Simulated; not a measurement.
# Gap series from Mg(0001) / 3.5 Å vacuum / Mg(0001), part 2 of 2

Wanted: the decay constant and apparent barrier from a series of gaps about Mg(0001) / 3.5 Å vacuum / Mg(0001).

unnamed code; plane-wave DFT, LDA, PAW files; density and current solved under bias between two reservoirs (Landauer), atoms on ideal sites.

So far, conductance at 0 V per cell (G₀): step 2 (the sweep at 3.5 Å) 0.684.

## 3. Gap of 4.5 Å, plane to plane

The electrodes are moved to 4.5 Å; the physical settings stay.

The cell differs from the one that the last finished run ended in (c 64.393 → 65.393 Å).

input.yaml

```yaml
crystal:
  lattice:
    - [3.20927, 0.0, 0.0]
    - [-1.604635, 2.7793093476, 0.0]
    - [0.0, 0.0, 65.39297]
  atoms:
    - { symbol: Mg, position: [0.3333333333, 0.6666666667, 0.1070451457] }
    - { symbol: Mg, position: [0.6666666667, 0.3333333333, 0.1468837552] }
    - { symbol: Mg, position: [0.3333333333, 0.6666666667, 0.1867223648] }
    - { symbol: Mg, position: [0.6666666667, 0.3333333333, 0.2265609744] }
    - { symbol: Mg, position: [0.3333333333, 0.6666666667, 0.2663995839] }
    - { symbol: Mg, position: [0.6666666667, 0.3333333333, 0.3062381935] }
    - { symbol: Mg, position: [0.3333333333, 0.6666666667, 0.3460768031] }
    - { symbol: Mg, position: [0.6666666667, 0.3333333333, 0.3859154126] }
    - { symbol: Mg, position: [0.3333333333, 0.6666666667, 0.4257540222] }
    - { symbol: Mg, position: [0.6666666667, 0.3333333333, 0.4655926317] }
    - { symbol: Mg, position: [0.6666666667, 0.3333333333, 0.5344073683] }
    - { symbol: Mg, position: [0.3333333333, 0.6666666667, 0.5742459778] }
    - { symbol: Mg, position: [0.6666666667, 0.3333333333, 0.6140845874] }
    - { symbol: Mg, position: [0.3333333333, 0.6666666667, 0.6539231969] }
    - { symbol: Mg, position: [0.6666666667, 0.3333333333, 0.6937618065] }
    - { symbol: Mg, position: [0.3333333333, 0.6666666667, 0.7336004161] }
    - { symbol: Mg, position: [0.6666666667, 0.3333333333, 0.7734390256] }
    - { symbol: Mg, position: [0.3333333333, 0.6666666667, 0.8132776352] }
    - { symbol: Mg, position: [0.6666666667, 0.3333333333, 0.8531162448] }
    - { symbol: Mg, position: [0.3333333333, 0.6666666667, 0.8929548543] }
kpoints:
  mp_grid: { grid: [7, 7, 1] }
hamiltonian:
  xc: lda
scf:
  occupations: { method: fermi_dirac, width: 0.1 }
  max_iter: 80
output:
  current_voltage:
    leads: [[4, 6], [14, 16]]
    bias: [0.25, 0.5, 1.0]
    kmesh: [16, 16]
    de: 0.036
    electrode_ends: [9, 10]
  write_potential: true
  write_density: true
  volumetric_format: npy
```

Command:

```console
dft run input.yaml --threads 8 --pin off --max-ram 14336MiB --backend cpu --events-out ev --progress --plain --runs-dir out
```

Numbers of over 12 decimals in the logs are rounded to 6 here.

What it wrote:

```text
[...]
Crystal: 20 atoms, lattice volume = 583.276 Å³
Basis set: ecut = 420 eV, 11547 PW (Γ)
Bands: 120, of which v1, the nominal top of the filled ones, is band 100 counted from 1 (99 counted from 0)
Symmetry: 12 space group operations
[...]
k-points: 8 of 49 (time reversal used)
[...]
k-point 2: bands = [... 96 lower, 2.0245, 2.1565, 2.8675, 3.0869, 3.5690, 3.8228, 4.6333, 4.8882, ... 16 higher]
  k-point 7: bands = [... 96 lower, 3.9278, 3.9571, 3.9576, 3.9692, 3.9737, 4.0010, 4.1013, 4.1050, ... 16 higher]
--- Current–voltage curve ---
[...]
electrodes : end at 30.45 and 34.95 Å
  density    : 163 bands, filled at a thermal energy of 1.000e-1 eV; current at 300 K
[...]
At 0 V the conductance is 1.9119e-5 S, 2.1435e14 S/m².
[key lines of the parts left out:]
SCF converged after 7 iterations
Free energy (F): -38030.764324 eV
Fermi energy:    3.591947 eV
```

Run time: 97 s. Hardware: 8 threads of Intel Xeon 6975P-C (Granite Rapids), shared host; peak memory 3.4 GiB.

Numbers from this step:

| Quantity | Value |
| --- | --- |
| free energy | -38030.7643 eV |
| energy at zero smearing | -38030.6204 eV |
| Fermi energy | 3.592 eV |
| conductance at 0 V | 2.14e14 S/m² |
| conductance at 0 V per cell | 0.2468 G₀ |
| current at 0.25 V | 4.26e-6 A |
| voltage drop at 0.25 V | 0.2007 V |
| current at 0.5 V | 7.37e-6 A |
| voltage drop at 0.5 V | 0.4094 V |
| current at 1 V | 1.48e-5 A |
| voltage drop at 1 V | 0.8206 V |
| I/V at the lowest positive bias, per cell | 0.2200 G₀ |

Cell area 8.920 Å². The current through one cell, I by bias:

| bias (V) | current through one cell, I (μA) |
| --- | --- |
| 0.000 | 0 |
| 0.250 | 4.26 |
| 0.500 | 7.37 |
| 1.000 | 14.8 |

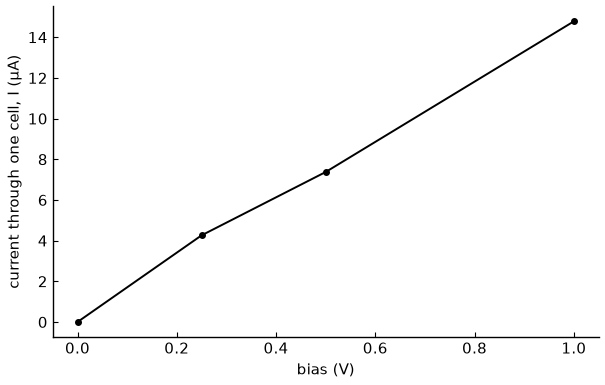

Current through one cell, I against bias.

I/V at 0.25 V is 0.2200 G0 per cell, against 0.6353 at 3.5 Å.

## 4. The sweep at 5.5 Å, gap 5.5 A, plane to plane

The gap changes to 5.5 Å.

The cell differs from the one that the last finished run ended in (c 65.393 → 66.393 Å).

input.yaml

```yaml
crystal:
  lattice:
    - [3.20927, 0.0, 0.0]
    - [-1.604635, 2.7793093476, 0.0]
    - [0.0, 0.0, 66.39297]
  atoms:
    - { symbol: Mg, position: [0.3333333333, 0.6666666667, 0.1054328493] }
    - { symbol: Mg, position: [0.6666666667, 0.3333333333, 0.1446714163] }
    - { symbol: Mg, position: [0.3333333333, 0.6666666667, 0.1839099832] }
    - { symbol: Mg, position: [0.6666666667, 0.3333333333, 0.2231485502] }
    - { symbol: Mg, position: [0.3333333333, 0.6666666667, 0.2623871172] }
    - { symbol: Mg, position: [0.6666666667, 0.3333333333, 0.3016256842] }
    - { symbol: Mg, position: [0.3333333333, 0.6666666667, 0.3408642511] }
    - { symbol: Mg, position: [0.6666666667, 0.3333333333, 0.3801028181] }
    - { symbol: Mg, position: [0.3333333333, 0.6666666667, 0.4193413851] }
    - { symbol: Mg, position: [0.6666666667, 0.3333333333, 0.4585799521] }
    - { symbol: Mg, position: [0.6666666667, 0.3333333333, 0.5414200479] }
    - { symbol: Mg, position: [0.3333333333, 0.6666666667, 0.5806586149] }
    - { symbol: Mg, position: [0.6666666667, 0.3333333333, 0.6198971819] }
    - { symbol: Mg, position: [0.3333333333, 0.6666666667, 0.6591357489] }
    - { symbol: Mg, position: [0.6666666667, 0.3333333333, 0.6983743158] }
    - { symbol: Mg, position: [0.3333333333, 0.6666666667, 0.7376128828] }
    - { symbol: Mg, position: [0.6666666667, 0.3333333333, 0.7768514498] }
    - { symbol: Mg, position: [0.3333333333, 0.6666666667, 0.8160900168] }
    - { symbol: Mg, position: [0.6666666667, 0.3333333333, 0.8553285837] }
    - { symbol: Mg, position: [0.3333333333, 0.6666666667, 0.8945671507] }
kpoints:
  mp_grid: { grid: [7, 7, 1] }
hamiltonian:
  xc: lda
scf:
  occupations: { method: fermi_dirac, width: 0.1 }
  max_iter: 80
output:
  current_voltage:
    leads: [[4, 6], [14, 16]]
    bias: [0.25, 0.5, 1.0]
    kmesh: [16, 16]
    de: 0.036
    electrode_ends: [9, 10]
  write_potential: true
  write_density: true
  volumetric_format: npy
```

What it wrote:

```text
[...]
Crystal: 20 atoms, lattice volume = 592.196 Å³
Basis set: ecut = 420 eV, 11765 PW (Γ)
Bands: 120, of which v1, the nominal top of the filled ones, is band 100 counted from 1 (99 counted from 0)
Symmetry: 12 space group operations
[...]
k-points: 8 of 49 (time reversal used)
[...]
--- Current–voltage curve ---
[...]
electrodes : end at 30.45 and 35.95 Å
  density    : 162 bands, filled at a thermal energy of 1.000e-1 eV; current at 300 K
[...]
+0.25     1.0351e-6           1.1697e-6            1.0352e-6      8.8826e-11     +0.238           4.72e-3           27.2   6
[...]
+1     3.8975e-6           3.8149e-6            3.8962e-6      2.7650e-10     +0.955           1.90e-2           41.9   5
  At 0 V the conductance is 4.5311e-6 S, 5.0799e13 S/m².
[key lines of the parts left out:]
SCF converged after 7 iterations
Free energy (F): -38030.670263 eV
Fermi energy:    3.485098 eV
```

The job ended after 88 s (8 threads; peak memory 3.3 GiB; 9 min of CPU time).

This step gave:

| Quantity | Value |
| --- | --- |
| free energy | -38030.6703 eV |
| energy at zero smearing | -38030.5254 eV |
| Fermi energy | 3.485 eV |
| conductance at 0 V | 5.08e13 S/m² |
| conductance at 0 V per cell | 0.05848 G₀ |
| current at 0.25 V | 1.04e-6 A |
| voltage drop at 0.25 V | 0.2384 V |
| current at 0.5 V | 1.85e-6 A |
| voltage drop at 0.5 V | 0.4781 V |
| current at 1 V | 3.90e-6 A |
| voltage drop at 1 V | 0.9546 V |
| I/V at the lowest positive bias, per cell | 0.05344 G₀ |

Cell area 8.920 Å². Table of current through one cell, I by bias:

| bias (V) | current through one cell, I (μA) |
| --- | --- |
| 0.000 | 0 |
| 0.250 | 1.04 |
| 0.500 | 1.85 |
| 1.000 | 3.90 |

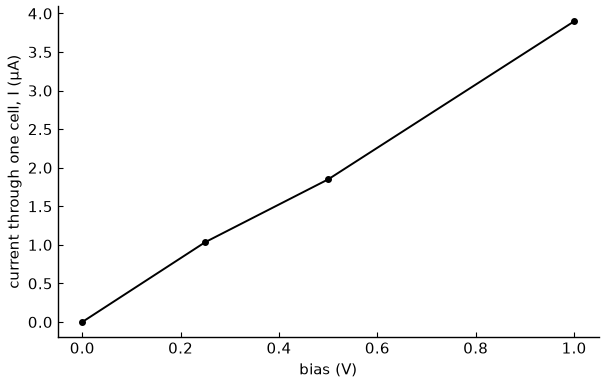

Current through one cell, I, plotted against bias.

I/V at 0.25 V is 0.05344 G0 per cell, against 0.2200 at 4.5 Å.

## 5. Gap of 6.5 Å, plane to plane

The electrodes are moved to 6.5 Å; the physical settings stay.

The cell differs from the one that the last finished run ended in (c 66.393 → 67.393 Å).

input.yaml

```yaml
crystal:
  lattice:
    - [3.20927, 0.0, 0.0]
    - [-1.604635, 2.7793093476, 0.0]
    - [0.0, 0.0, 67.39297]
  atoms:
    - { symbol: Mg, position: [0.3333333333, 0.6666666667, 0.1038684005] }
    - { symbol: Mg, position: [0.6666666667, 0.3333333333, 0.1425247322] }
    - { symbol: Mg, position: [0.3333333333, 0.6666666667, 0.1811810638] }
    - { symbol: Mg, position: [0.6666666667, 0.3333333333, 0.2198373955] }
    - { symbol: Mg, position: [0.3333333333, 0.6666666667, 0.2584937272] }
    - { symbol: Mg, position: [0.6666666667, 0.3333333333, 0.2971500588] }
    - { symbol: Mg, position: [0.3333333333, 0.6666666667, 0.3358063905] }
    - { symbol: Mg, position: [0.6666666667, 0.3333333333, 0.3744627222] }
    - { symbol: Mg, position: [0.3333333333, 0.6666666667, 0.4131190538] }
    - { symbol: Mg, position: [0.6666666667, 0.3333333333, 0.4517753855] }
    - { symbol: Mg, position: [0.6666666667, 0.3333333333, 0.5482246145] }
    - { symbol: Mg, position: [0.3333333333, 0.6666666667, 0.5868809462] }
    - { symbol: Mg, position: [0.6666666667, 0.3333333333, 0.6255372778] }
    - { symbol: Mg, position: [0.3333333333, 0.6666666667, 0.6641936095] }
    - { symbol: Mg, position: [0.6666666667, 0.3333333333, 0.7028499412] }
    - { symbol: Mg, position: [0.3333333333, 0.6666666667, 0.7415062728] }
    - { symbol: Mg, position: [0.6666666667, 0.3333333333, 0.7801626045] }
    - { symbol: Mg, position: [0.3333333333, 0.6666666667, 0.8188189362] }
    - { symbol: Mg, position: [0.6666666667, 0.3333333333, 0.8574752678] }
    - { symbol: Mg, position: [0.3333333333, 0.6666666667, 0.8961315995] }
kpoints:
  mp_grid: { grid: [7, 7, 1] }
hamiltonian:
  xc: lda
scf:
  occupations: { method: fermi_dirac, width: 0.1 }
  max_iter: 80
output:
  current_voltage:
    leads: [[4, 6], [14, 16]]
    bias: [0.25, 0.5, 1.0]
    kmesh: [16, 16]
    de: 0.036
    electrode_ends: [9, 10]
  write_potential: true
  write_density: true
  volumetric_format: npy
```

What it wrote:

```text
[...]
Crystal: 20 atoms, lattice volume = 601.115 Å³
Basis set: ecut = 420 eV, 11913 PW (Γ)
Bands: 120, of which v1, the nominal top of the filled ones, is band 100 counted from 1 (99 counted from 0)
Symmetry: 12 space group operations
[...]
k-points: 8 of 49 (time reversal used)
[...]
k-point 7: bands = [... 96 lower, 3.7429, 3.7450, 3.7451, 3.7470, 3.7646, 3.7664, 3.8907, 3.8909, ... 16 higher]
--- Current–voltage curve ---
[...]
electrodes : end at 30.45 and 36.95 Å
  density    : 163 bands, filled at a thermal energy of 1.000e-1 eV; current at 300 K
[...]
+0.5     3.8844e-7           3.8440e-7            3.8848e-7      1.5988e-10     +0.494           7.91e-3           29.1   4
[...]
At 0 V the conductance is 8.8709e-7 S, 9.9454e12 S/m².
[key lines of the parts left out:]
SCF converged after 7 iterations
Free energy (F): -38030.639866 eV
Fermi energy:    3.380940 eV
```

Wall time 1.7 min (8 threads); peak memory 3.4 GiB.

This step gave:

```
free energy                               : -38030.6399 eV
energy at zero smearing                   : -38030.4944 eV
Fermi energy                              : 3.381 eV
conductance at 0 V                        : 9.95e12 S/m²
conductance at 0 V per cell               : 0.01145 G₀
current at 0.25 V                         : 2.09e-7 A
voltage drop at 0.25 V                    : 0.2471 V
current at 0.5 V                          : 3.88e-7 A
voltage drop at 0.5 V                     : 0.4944 V
current at 1 V                            : 8.22e-7 A
voltage drop at 1 V                       : 0.9884 V
I/V at the lowest positive bias, per cell : 0.01077 G₀
```

Cell area 8.920 Å². The current through one cell, I by bias:

| bias (V) | current through one cell, I (μA) |
| --- | --- |
| 0.000 | 0 |
| 0.250 | 0.209 |
| 0.500 | 0.388 |
| 1.000 | 0.822 |

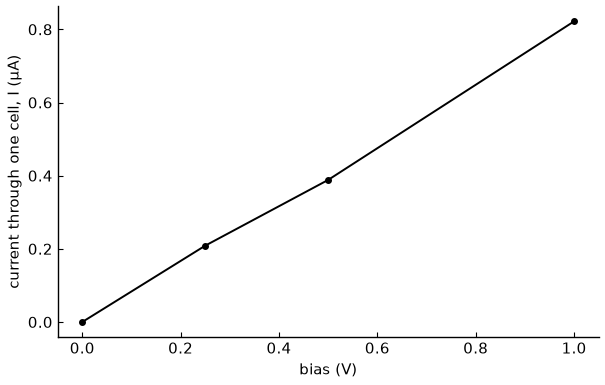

Current through one cell, I, plotted against bias.

I/V at 0.25 V is 0.01077 G0 per cell, against 0.05344 at 5.5 Å.

By hand for the two widest gaps: β = ln(0.0534/0.0108) / (6.5 − 5.5) Å = 1.60 Å⁻¹, and ħ²β²/8m = 0.9525 eV Å² × β² = 2.44 eV.

## 6. All levels side by side

Times are for 8 threads of Intel Xeon 6975P-C (Granite Rapids), shared host. The series side by side:

| no. | gap (A, plane to plane) | I/V at the lowest positive bias, per cell (G₀) | current at 0.25 V (A) | current at 0.5 V (A) | time | memory (GiB) |
| --- | --- | --- | --- | --- | --- | --- |
| 1 | 3.5 | 0.6353 | 1.23e-5 | 2.28e-5 | 1.9 min | 3.4 |
| 2 | 4.5 | 0.2200 | 4.26e-6 | 7.37e-6 | 97 s | 3.4 |
| 3 | 5.5 | 0.05344 | 1.04e-6 | 1.85e-6 | 88 s | 3.3 |
| 4 | 6.5 | 0.01077 | 2.09e-7 | 3.88e-7 | 1.7 min | 3.4 |

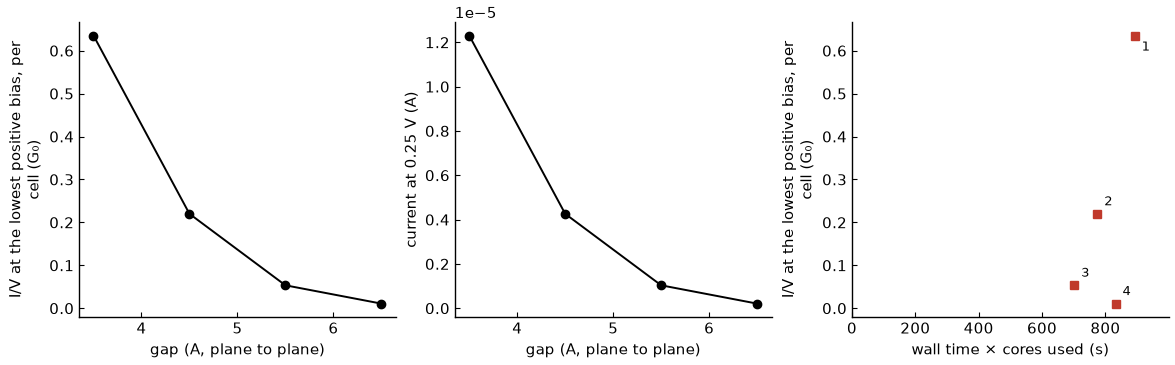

The series as plots; the last panel sets the first result against cost, with the runs numbered as in the table.

The runs together. The transmission per spin at 0 V, zone mean by energy, zero at the Fermi level:

| energy (eV) | 3.5 | 4.5 | 5.5 | 6.5 |
| --- | --- | --- | --- | --- |
| -0.288 | 0.601 | 0.209 | 0.0445 | 0.00781 |
| -0.252 | 0.620 | 0.201 | 0.0435 | 0.00784 |
| -0.216 | 0.585 | 0.202 | 0.0450 | 0.00822 |
| -0.180 | 0.605 | 0.210 | 0.0474 | 0.00876 |
| -0.144 | 0.597 | 0.213 | 0.0495 | 0.00927 |
| -0.108 | 0.621 | 0.222 | 0.0519 | 0.00982 |
| -0.072 | 0.627 | 0.229 | 0.0541 | 0.0104 |
| -0.036 | 0.664 | 0.238 | 0.0563 | 0.0109 |
| 0.000 | 0.682 | 0.248 | 0.0585 | 0.0114 |
| 0.036 | 0.706 | 0.253 | 0.0603 | 0.0119 |
| 0.072 | 0.722 | 0.264 | 0.0633 | 0.0126 |
| 0.108 | 0.685 | 0.260 | 0.0646 | 0.0132 |
| 0.144 | 0.706 | 0.268 | 0.0670 | 0.0139 |
| 0.180 | 0.740 | 0.279 | 0.0695 | 0.0145 |
| 0.216 | 0.731 | 0.294 | 0.0701 | 0.0150 |
| 0.252 | 0.692 | 0.266 | 0.0931 | 0.0196 |
| 0.288 | 0.688 | 0.287 | 0.0729 | 0.0162 |

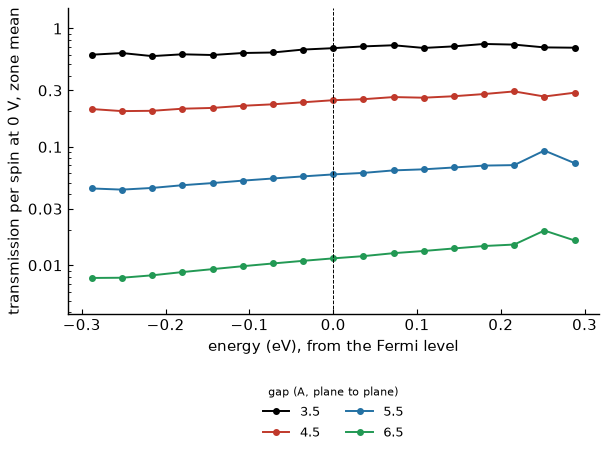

Transmission per spin at 0 V, zone mean, plotted against energy.

## 7. Summary of results

* I/V at 0.25 V, gap 3.5 Å: 0.6353 G0 per cell
* I/V at 0.25 V, gap 4.5 Å: 0.2200 G0 per cell
* I/V at 0.25 V, gap 5.5 Å: 0.05344 G0 per cell
* I/V at 0.25 V, gap 6.5 Å: 0.01077 G0 per cell
* decay constant β over all gaps: 1.36 Å⁻¹
* decay constant β between the two widest gaps: 1.60 Å⁻¹
* apparent barrier ħ²β²/8m from the widest gaps: 2.44 eV

Between the two widest gaps the current (at 0.25 V) falls by a factor of 5.0 per ångström (β = 1.6 Å⁻¹), an apparent barrier of 2.4 eV. The gaps are counted from plane to plane of nuclei. Over all gaps β is 1.4 Å⁻¹, lower, since the current saturates towards contact (0.64 G0 per cell at 3.5 Å). An apparent barrier under the work function is expected while the two surface potentials overlap. At 1 V the share of the bias that falls between the cuts in the two leads rises from 41 % at 3.5 Å to 98.8 % at 6.5 Å. On every other k-point the current at 4.5 Å differs by up to 16 % (at 0.25 V), so the mesh isn't converged.

[Logs are printed without paths, hosts, clocks, repeated set-up lines and the standing remarks that a program may print on its own settings, such as how far it seeks lower states.]

[Hosts, paths, dates, database ids (printed as entryN), source tags and the programs' standing remarks are cut or masked in the printed files.]
